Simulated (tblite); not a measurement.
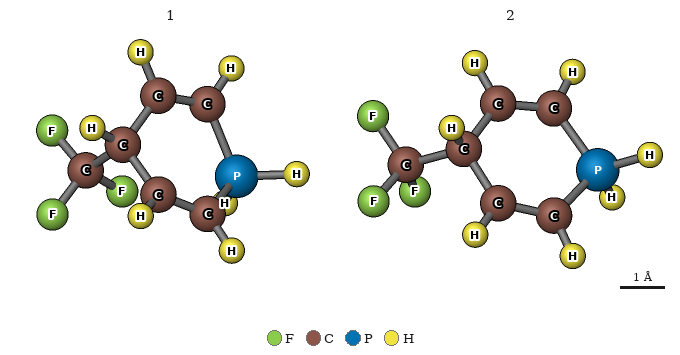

Two geometries of C₆H₇F₃P (charge +1), drawn at one scale. One is the start of a relaxation, the other its converged end. A ball-and-stick model, seen from a free direction.

Computed with GFN2-xTB geometry optimisation, gas phase (tblite 0.8.0). 

**Which geometry has the lower energy?**

Structure 1 is the relaxed one. An H atom moves most after the best rigid fit: 1.12 Å. By element the largest moves are H 1.12 Å, F 1.08 Å, P 0.58 Å, C 0.53 Å. Near-neighbour distances that change, for instance: H–P 1.417 → 1.375 Å, C–F 1.356 → 1.322 Å, C–P 1.750 → 1.784 Å, C–C 1.352 → 1.332 Å. Bond angles that change, for instance: C–C–C 111.7° → 106.5°, P–C–C 124.1° → 119.2°, C–C–H 106.1° → 110.9°. Among other motions, torsion angles change about C–C by about 40°, C–C by about 40°. The energy falls by 8.08 kcal/mol in 69 geometry steps. Cost: 1.6 s on 1 thread of Intel(R) Xeon(R) Processor @ 2.50GHz, with other jobs on the host.
